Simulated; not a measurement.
# MgSe (001) on Rh(100): work function and capacitance, part 2 of 5

How does MgSe (001) on Rh(100) act as a gate dielectric or work-function layer?

Plane-wave DFT, PBE-D3(BJ), built-in PAW.

So far, work function, upper face (eV): step 2 (the bare metal) 5.08.

**3. Film on the metal, relaxed, 10 atoms, units 1**

System of this step: 1 unit of MgSe (001) on Rh(100). The cell holds 10 atoms: 8 Rh, 1 Mg and 1 Se. Cell: a = 3.861 Å, b = 3.861 Å, c = 26.379 Å, α = 90.0°, β = 90.0°, γ = 90.0°. Regions: metal, 8 atoms (8 Rh); film, 2 atoms (1 Mg and 1 Se). Vacuum lies along c.

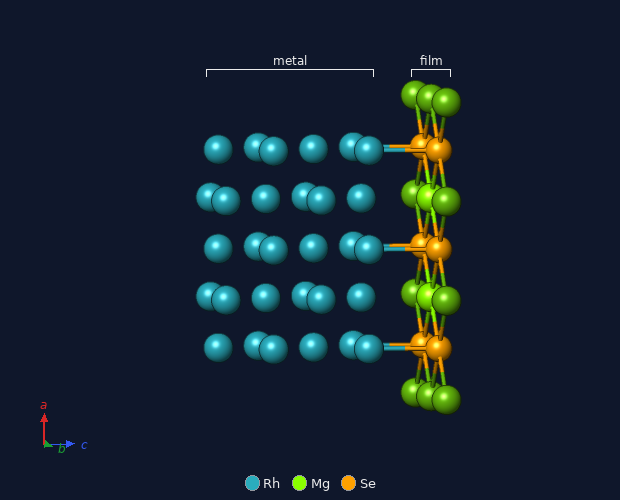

The cell of this step (rhodium blue, magnesium green, selenium orange). 2×1×1 cells are drawn. Some periodic images of atoms are drawn too.

The structure is relaxed first, because levels and dipoles at a surface follow the positions of the outer atoms.

File input.yaml:

```yaml
crystal:
  lattice:
    - [3.86080303, 0.0, 0.0]
    - [0.0, 3.86080303, 0.0]
    - [0.0, 0.0, 26.379071636]
  atoms:
    - { symbol: Rh, position: [0.0, 0.5, 0.341179558] }
    - { symbol: Rh, position: [0.5, 0.0, 0.341179558] }
    - { symbol: Rh, position: [0.0, 0.0, 0.4122974466] }
    - { symbol: Rh, position: [0.5, 0.5, 0.4122974466] }
    - { symbol: Rh, position: [0.0, 0.5, 0.4834153352] }
    - { symbol: Rh, position: [0.5, 0.0, 0.4834153352] }
    - { symbol: Rh, position: [0.0, 0.0, 0.5545332238] }
    - { symbol: Rh, position: [0.5, 0.5, 0.5545332238] }
    - { symbol: Mg, position: [0.5, 0.5, 0.658820442] }
    - { symbol: Se, position: [0.0, 0.0, 0.658820442] }
kpoints:
  mp_grid: { grid: [10, 10, 1] }
hamiltonian:
  xc: pbe
  dispersion: d3bj
scf:
  occupations: { method: fermi_dirac, width: 0.1 }
  convergence: { dr2_threshold: 1.0e-09 }
efield:
  axis: 3
  dipole_correction: true
  ramp_position: 0.97
  ramp_width: 0.06
relax:
  f_tol: 0.01
  max_steps: 90
  constraints: [{ sites: [0, 1, 2, 3] }]
output:
  write_potential: true
  write_density: true
  volumetric_format: npy
```

Launch:

```console
> dft run input.yaml --threads 4 --pin off --max-ram 12288MiB --backend cpu --events-out ev --progress --plain --runs-dir out
```

Numbers of over 12 decimals in the logs are rounded to 6 here.

Log:

```text
[...]
Crystal: 10 atoms, lattice volume = 393.201 Å³
Basis set: ecut = 420 eV, 7745 PW (Γ), exchange–correlation on 54×54×360 points (8 copies of the dense FFT grid, shifted against one another)
Bands: 98, of which v1, the nominal top of the filled ones, is band 81 counted from 1 (80 counted from 0)
Symmetry: 8 space group operations
[...]
k-points: 21 of 100
[...]
SCF iter   1: F=—  HF=-58618.904512 eV  |F-HF|=—  |Δ(HF+E_count)|=         —  Δρ=9.99e-3  dr2=4.82e0  ethr=1.77e-3  p=0.147 e·Å  D=6.75e-2 V/Å  ΔV_dip=-1.78 eV  dr2_dipole=1.62e0  V_vac-E_F(+/−)=3.04/4.82 eV  ⟨swp⟩=7.8  Hψ=8573  notcnv=0  defer=24
[...]
SCF iter  11: F=-58618.845381 eV  HF=-58618.845381 eV  |F-HF|=1.71e-8  |Δ(HF+E_count)|=   3.88e-8  Δρ=2.88e-7  dr2=4.15e-10  ethr=1.00e-12  p=0.132 e·Å  D=6.07e-2 V/Å  ΔV_dip=-1.60 eV  dr2_dipole=7.21e-13  V_vac-E_F(+/−)=3.46/5.06 eV  ⟨swp⟩=8.3  Hψ=12077  notcnv=0
SCF 1 converged in 11 iterations: F = -58618.845381 eV  dr2 = 4.15e-10
[...]
relax step   1: F+E_penalty+E_count = -58618.84538148 eV  Δ(F+E_penalty+E_count) = +0.000e0 eV  max|allowed force component| = 1.063e0 eV/Å  Δτ_max = 0.0000 Å  (11 SCF iters, accepted)
[...]
SCF iter  11: F=-58619.112625 eV  HF=-58619.112625 eV  |F-HF|=3.30e-9  |Δ(HF+E_count)|=   2.13e-8  Δρ=2.38e-7  dr2=2.92e-10  ethr=1.00e-12  p=0.123 e·Å  D=5.64e-2 V/Å  ΔV_dip=-1.49 eV  dr2_dipole=1.91e-14  V_vac-E_F(+/−)=3.58/5.07 eV  ⟨swp⟩=8.4  Hψ=12075  notcnv=0
SCF 2 converged in 11 iterations: F = -58619.112625 eV  dr2 = 2.92e-10
relax step   2: F+E_penalty+E_count = -58619.11262542 eV  Δ(F+E_penalty+E_count) = -2.672e-1 eV  max|allowed force component| = 4.376e-1 eV/Å  Δτ_max = 0.1949 Å  (11 SCF iters, accepted)
SCF iter   1: F=—  HF=-58619.153191 eV  |F-HF|=—  |Δ(HF+E_count)|=         —  Δρ=5.12e-3  dr2=6.77e-2  ethr=1.43e-3  p=0.123 e·Å  D=5.64e-2 V/Å  ΔV_dip=-1.49 eV  dr2_dipole=8.70e-3  V_vac-E_F(+/−)=3.60/5.08 eV  ⟨swp⟩=6.1  Hψ=5258  notcnv=0  defer=28
[...]
SCF iter  11: F=-58619.149619 eV  HF=-58619.149619 eV  |F-HF|=7.51e-9  |Δ(HF+E_count)|=   1.61e-8  Δρ=1.92e-7  dr2=2.50e-10  ethr=1.00e-12  p=0.102 e·Å  D=4.68e-2 V/Å  ΔV_dip=-1.23 eV  dr2_dipole=3.74e-11  V_vac-E_F(+/−)=3.83/5.06 eV  ⟨swp⟩=8.2  Hψ=11870  notcnv=0
SCF 3 converged in 11 iterations: F = -58619.149619 eV  dr2 = 2.50e-10
relax step   3: F+E_penalty+E_count = -58619.14961869 eV  Δ(F+E_penalty+E_count) = -3.699e-2 eV  max|allowed force component| = 1.106e-1 eV/Å  Δτ_max = 0.1941 Å  (11 SCF iters, accepted)
SCF iter   1: F=—  HF=-58619.153185 eV  |F-HF|=—  |Δ(HF+E_count)|=         —  Δρ=1.28e-3  dr2=3.75e-3  ethr=1.80e-5  p=0.102 e·Å  D=4.68e-2 V/Å  ΔV_dip=-1.23 eV  dr2_dipole=6.79e-5  V_vac-E_F(+/−)=3.82/5.06 eV  ⟨swp⟩=4.3  Hψ=4789  notcnv=0  defer=57
[...]
SCF iter  10: F=-58619.151901 eV  HF=-58619.151901 eV  |F-HF|=3.97e-9  |Δ(HF+E_count)|=   1.92e-8  Δρ=1.64e-7  dr2=1.85e-10  ethr=1.00e-12  p=0.103 e·Å  D=4.76e-2 V/Å  ΔV_dip=-1.26 eV  dr2_dipole=6.32e-13  V_vac-E_F(+/−)=3.81/5.06 eV  ⟨swp⟩=8.0  Hψ=11521  notcnv=0
SCF 4 converged in 10 iterations: F = -58619.151901 eV  dr2 = 1.85e-10
relax step   4: F+E_penalty+E_count = -58619.15190117 eV  Δ(F+E_penalty+E_count) = -2.282e-3 eV  max|allowed force component| = 7.751e-3 eV/Å  Δτ_max = 0.0343 Å  (10 SCF iters, accepted)
NSCF: frozen V_eff on 21 k-points
[...]
SCF converged after 10 iterations
Free energy (F): -58619.151901 eV
[...]
Internal energy: -58618.677359 eV  (E = F + TS)
E sigma→0 (E₀):  -58618.914630 eV
Entropy (-TS):   -0.474542 eV (-47.454 meV/atom)
Fermi energy:    4.399301 eV
Dipole field:    D = 0.047628 V/Å  (p = 0.103494 e·Å, saw-weighted, corrected)
Work function:   Φ+ = 3.8068 eV   Φ− = 5.0632 eV
[...]
--- Forces (eV/Å), atoms counted from 1 ---
  atom   1  Rh     0.00000000     0.00000000     0.49799916
  atom   2  Rh    -0.00000000     0.00000000     0.49799916
  atom   3  Rh     0.00000000     0.00000000    -0.50727039
  atom   4  Rh    -0.00000000     0.00000000    -0.48409506
  atom   5  Rh     0.00000000     0.00000000    -0.00024732
  atom   6  Rh    -0.00000000     0.00000000    -0.00024732
  atom   7  Rh     0.00000000     0.00000000    -0.00091209
  atom   8  Rh     0.00000000     0.00000000    -0.00693937
  atom   9  Mg     0.00000000     0.00000000     0.00775081
  atom  10  Se    -0.00000000     0.00000000    -0.00404108
  max |Σ_I F_I| component: 3.49e-6 eV/Å
--- Band table (eV; the first three rows and the last of 21) ---
  k-point 0: bands = [... 77 lower, 4.5351, 4.5351, 4.6241, 4.8069, 5.0025, 5.0881, 5.0881, 5.1879, ... 13 higher]
  k-point 1: bands = [... 77 lower, 4.4558, 4.4648, 4.6067, 4.7061, 4.9096, 4.9351, 5.0689, 5.0717, ... 13 higher]
  k-point 2: bands = [... 77 lower, 4.2161, 4.2244, 4.2986, 4.4918, 4.5917, 4.7129, 4.7325, 4.9711, ... 13 higher]
  k-point 20: bands = [... 77 lower, 4.1638, 4.1638, 4.2595, 4.5764, 4.8091, 4.8091, 4.8308, 4.9936, ... 13 higher]
--- Relaxed structure (4 steps of the walk, 4 accepted, 0 SCFs on fresh bases) ---
  F+E_penalty+E_count = -58619.15190117 eV   max|allowed force component| = 7.751e-3 eV/Å
  atoms:
    - { symbol: Rh, position: [0.0, 0.5, 0.341179558] }
    - { symbol: Rh, position: [0.5, 0.0, 0.341179558] }
    - { symbol: Rh, position: [0.0, 0.0, 0.412297] }
    - { symbol: Rh, position: [0.5, 0.5, 0.412297] }
    - { symbol: Rh, position: [0, 0.5, 0.483916] }
    - { symbol: Rh, position: [0.5, 0.0, 0.483916] }
    - { symbol: Rh, position: [0, 0.0, 0.557820] }
    - { symbol: Rh, position: [0.5, 0.5, 0.549183] }
    - { symbol: Mg, position: [0.5, 0.5, 0.645370] }
    - { symbol: Se, position: [0, 0.0, 0.653432] }
```

Elapsed: 99 s, on 4 threads of Arm Neoverse V1, shared host; peak memory 1.3 GiB; 6.4 min of CPU time.

The steps of the relaxation:

```csv
step,energy less that of the first step (eV),largest force component (eV/Å)
1,0.0000,1.0634
2,-0.2672,0.4376
3,-0.3042,0.1106
4,-0.3065,0.0078
```

The run keeps the 8 symmetry operations that it works with, so distortions that break them were not tested.

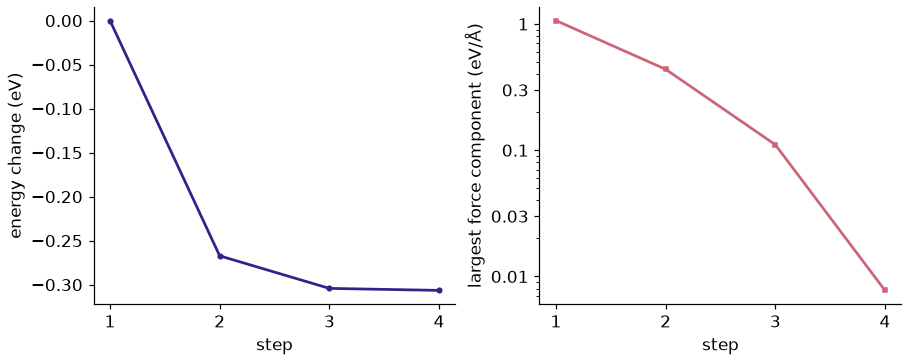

Energy and largest force along the relaxation.

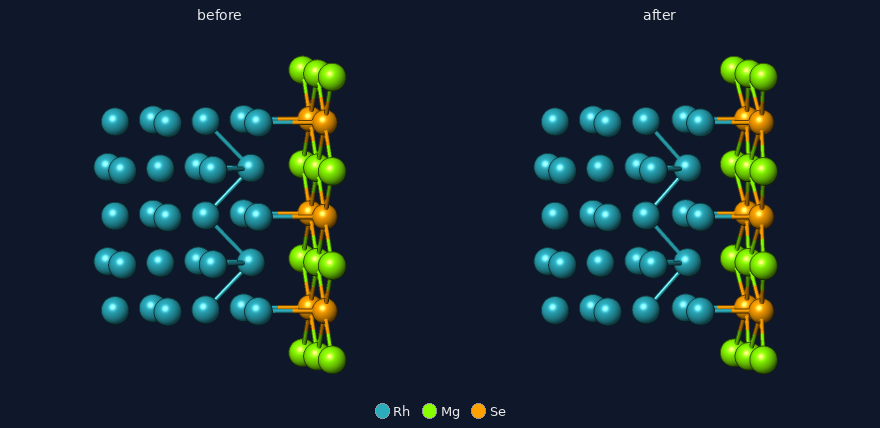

The structure before and after the relaxation, drawn at the same scale.

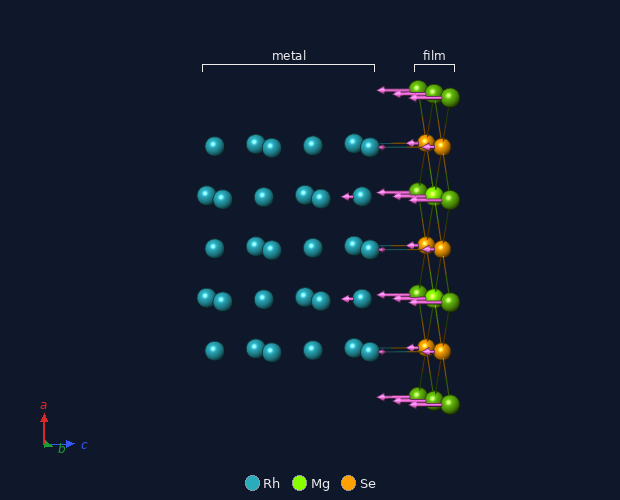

Displacements in the relaxation, exaggerated; the longest in the cell stands for 0.35 Å. 2×1×1 cells are drawn. Some periodic images of atoms are drawn too.

The atoms that moved most (Å):

```csv
atom,dx,dy,dz,length
Mg9,0.000,0.000,-0.355,0.355
Se10,0.000,0.000,-0.142,0.142
Rh8,0.000,0.000,-0.141,0.141
Rh7,0.000,0.000,0.087,0.087
Rh5,0.000,0.000,0.013,0.013
Rh6,0.000,0.000,0.013,0.013
```

Numbers from this step:

```yaml
energy_at_zero_smearing: -58618.9146 eV
work_function_upper_face: 3.807 eV
work_function_lower_face: 5.063 eV
dipole_along_the_normal: 0.1035 e·Å
step_between_the_vacuum_levels: -1.256 eV
```

Running mean over 1.876 and then 2.73 Å of the planar mean; the ramp of the sawtooth is left out. Table of electron's electrostatic potential energy less the Fermi level by z:

```
z (Å)  electron's electrostatic potential energy less the Fermi level (eV)
    4                                                                 5.06
    5                                                                 5.05
    6                                                                 4.82
    7                                                                 2.30
    8                                                                -3.61
    9                                                                -9.58
   10                                                                -12.4
   11                                                                -12.7
   12                                                                -12.8
   13                                                                -13.0
   14                                                                -12.2
   15                                                                -8.94
   16                                                                -6.20
   17                                                                -4.00
   18                                                                -1.77
   19                                                                 1.62
   20                                                                 3.50
   21                                                                 3.79
   22                                                                 3.81
   23                                                                 3.81
```

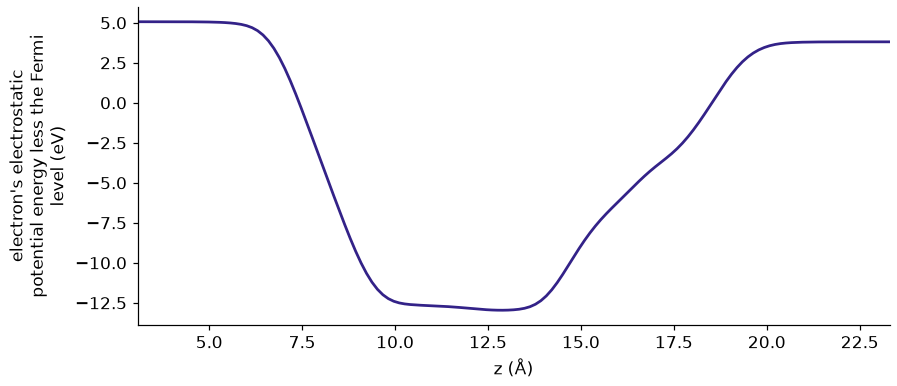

Electron's electrostatic potential energy less the Fermi level against z.

The relaxation took 4 steps and lowered the energy by 0.31 eV; the largest force on the free atoms ends at 0.0078 eV/Å.

The work function is now 3.81 eV, -1.27 eV from the bare metal.

**4. Atoms held, 10 atoms, units 1, field 0.1 V/Å**

A sawtooth potential applies the field, turning back in the middle of the vacuum. With the dipole correction the typed value is the field outside the slab. The induced dipole is small, so the SCF threshold is tight.

File input.yaml:

```yaml
crystal:
  lattice:
    - [3.86080303, 0.0, 0.0]
    - [0.0, 3.86080303, 0.0]
    - [0.0, 0.0, 26.379071636]
  atoms:
    - { symbol: Rh, position: [0.0, 0.5, 0.341179558] }
    - { symbol: Rh, position: [0.5, 0.0, 0.341179558] }
    - { symbol: Rh, position: [0.0, 0.0, 0.4122974466] }
    - { symbol: Rh, position: [0.5, 0.5, 0.4122974466] }
    - { symbol: Rh, position: [0.0, 0.5, 0.4839162803] }
    - { symbol: Rh, position: [0.5, 0.0, 0.4839162803] }
    - { symbol: Rh, position: [0.0, 0.0, 0.5578196931] }
    - { symbol: Rh, position: [0.5, 0.5, 0.5491834183] }
    - { symbol: Mg, position: [0.5, 0.5, 0.645369766] }
    - { symbol: Se, position: [0.0, 0.0, 0.6534322235] }
kpoints:
  mp_grid: { grid: [10, 10, 1] }
hamiltonian:
  xc: pbe
  dispersion: d3bj
scf:
  occupations: { method: fermi_dirac, width: 0.1 }
  convergence: { dr2_threshold: 1.0e-10 }
efield:
  axis: 3
  dipole_correction: true
  ramp_position: 0.9529
  ramp_width: 0.0804
  amplitude: 0.1
output:
  write_potential: true
  write_density: true
  volumetric_format: npy
```

Log:

```text
[...]
Crystal: 10 atoms, lattice volume = 393.201 Å³
Basis set: ecut = 420 eV, 7745 PW (Γ)
Bands: 98, of which v1, the nominal top of the filled ones, is band 81 counted from 1 (80 counted from 0)
Symmetry: 8 space group operations
[...]
k-points: 21 of 100
[...]
SCF iter   1: F=—  HF=-58623.035065 eV  |F-HF|=—  |Δ(HF+E_count)|=         —  Δρ=5.68e-2  dr2=1.56e1  ethr=3.10e-3  p=0.092 e·Å  D=4.22e-2 V/Å  ΔV_dip=-1.11 eV  dr2_dipole=3.43e-1  V_vac-E_F(+/−)=6.43/5.18 eV  ⟨swp⟩=8.8  Hψ=9055  notcnv=0  defer=22
[...]
SCF iter  14: F=-58619.166832 eV  HF=-58619.166832 eV  |F-HF|=2.40e-10  |Δ(HF+E_count)|=   1.74e-9  Δρ=8.16e-8  dr2=4.31e-11  ethr=1.00e-12  p=0.195 e·Å  D=8.99e-2 V/Å  ΔV_dip=-2.37 eV  dr2_dipole=6.00e-13  V_vac-E_F(+/−)=4.41/4.42 eV  ⟨swp⟩=12.7  Hψ=6460  notcnv=0
SCF 1 converged in 14 iterations: F = -58619.166832 eV  dr2 = 4.31e-11
[...]
SCF converged after 14 iterations
Free energy (F): -58619.166832 eV
[...]
Internal energy: -58618.692389 eV  (E = F + TS)
E sigma→0 (E₀):  -58618.929610 eV
Entropy (-TS):   -0.474442 eV (-47.444 meV/atom)
Fermi energy:    4.383510 eV
Dipole field:    D = 0.089909 V/Å  (p = 0.195368 e·Å, saw-weighted, corrected)
Work function:   not extracted (applied field tilts the vacuum); planar V_es + V_field profile in the machine report
[...]
--- Band table (eV; the first three rows and the last of 21) ---
  k-point 0: bands = [... 77 lower, 4.5202, 4.5202, 4.6079, 4.7910, 4.9868, 5.0724, 5.0724, 5.1721, ... 13 higher]
  k-point 1: bands = [... 77 lower, 4.4402, 4.4500, 4.5911, 4.6908, 4.8933, 4.9194, 5.0532, 5.0536, ... 13 higher]
  k-point 2: bands = [... 77 lower, 4.2010, 4.2070, 4.2840, 4.4755, 4.5765, 4.6964, 4.7169, 4.9554, ... 13 higher]
  k-point 20: bands = [... 77 lower, 4.1484, 4.1484, 4.2437, 4.5625, 4.7935, 4.7935, 4.8152, 4.9779, ... 13 higher]
```

Wall time 39 s (4 threads); peak memory 1.5 GiB.

In the SCF lines HF is the Harris–Foulkes energy and dr2 the Hartree energy of the density residual, in eV; the loop may stop once dr2 is under the threshold and the program's other checks hold. Hψ counts applications of the Hamiltonian.

This step gave:

* energy at zero smearing: -58618.9296 eV
* dipole along the normal: 0.1954 e·Å

The dipole is 0.195 e·Å.

**5. Atoms held, 10 atoms, units 1, field -0.1 V/Å**

Changes to input.yaml since step 4:

```diff
@@ -29,3 +29,3 @@
   ramp_width: 0.0804
-  amplitude: 0.1
+  amplitude: -0.1
 output:
```

Log:

```text
[...]
Crystal: 10 atoms, lattice volume = 393.201 Å³
Basis set: ecut = 420 eV, 7745 PW (Γ)
Bands: 98, of which v1, the nominal top of the filled ones, is band 81 counted from 1 (80 counted from 0)
Symmetry: 8 space group operations
[...]
k-points: 21 of 100
[...]
SCF iter   1: F=—  HF=-58623.025007 eV  |F-HF|=—  |Δ(HF+E_count)|=         —  Δρ=5.66e-2  dr2=1.61e1  ethr=3.10e-3  p=-0.091 e·Å  D=-4.19e-2 V/Å  ΔV_dip=1.11 eV  dr2_dipole=4.33e-1  V_vac-E_F(+/−)=5.18/6.45 eV  ⟨swp⟩=8.8  Hψ=9038  notcnv=0  defer=25
[...]
SCF iter  14: F=-58619.146138 eV  HF=-58619.146138 eV  |F-HF|=1.53e-10  |Δ(HF+E_count)|=   2.78e-9  Δρ=9.25e-8  dr2=6.16e-11  ethr=1.00e-12  p=0.012 e·Å  D=5.31e-3 V/Å  ΔV_dip=-0.14 eV  dr2_dipole=2.03e-12  V_vac-E_F(+/−)=3.14/5.67 eV  ⟨swp⟩=12.2  Hψ=7277  notcnv=0
SCF 1 converged in 14 iterations: F = -58619.146138 eV  dr2 = 6.16e-11
[...]
SCF converged after 14 iterations
Free energy (F): -58619.146138 eV
[...]
Internal energy: -58618.671487 eV  (E = F + TS)
E sigma→0 (E₀):  -58618.908813 eV
Entropy (-TS):   -0.474651 eV (-47.465 meV/atom)
Fermi energy:    4.396623 eV
Dipole field:    D = 0.005309 V/Å  (p = 0.011536 e·Å, saw-weighted, corrected)
Work function:   not extracted (applied field tilts the vacuum); planar V_es + V_field profile in the machine report
[...]
--- Band table (eV; the first three rows and the last of 21) ---
  k-point 0: bands = [... 77 lower, 4.5316, 4.5316, 4.6219, 4.8043, 4.9998, 5.0853, 5.0853, 5.1852, ... 13 higher]
  k-point 1: bands = [... 77 lower, 4.4530, 4.4612, 4.6039, 4.7028, 4.9075, 4.9322, 5.0661, 5.0710, ... 13 higher]
  k-point 2: bands = [... 77 lower, 4.2126, 4.2235, 4.2948, 4.4896, 4.5884, 4.7108, 4.7296, 4.9683, ... 13 higher]
  k-point 20: bands = [... 77 lower, 4.1607, 4.1607, 4.2568, 4.5719, 4.8063, 4.8063, 4.8280, 4.9909, ... 13 higher]
```

Run time: 41 s. Hardware: 4 threads; peak memory 1.5 GiB.

This step gave:

```yaml
energy_at_zero_smearing: -58618.9088 eV
dipole_along_the_normal: 0.01154 e·Å
```

The dipole is 0.0115 e·Å.

(Continued in part 3 of 5.)

[Logs are printed without paths, hosts, clocks, repeated set-up lines and the standing remarks that a program may print on its own settings, such as how far it seeks lower states.]

[Hosts, paths, dates, database ids (printed as entryN), source tags and the programs' standing remarks are cut or masked in the printed files.]

[Maps of the electrostatic potential energy from the program leave out the sawtooth potential of an applied field or a dipole correction, so their vacuum need not be flat; planar profiles and work functions include it.]
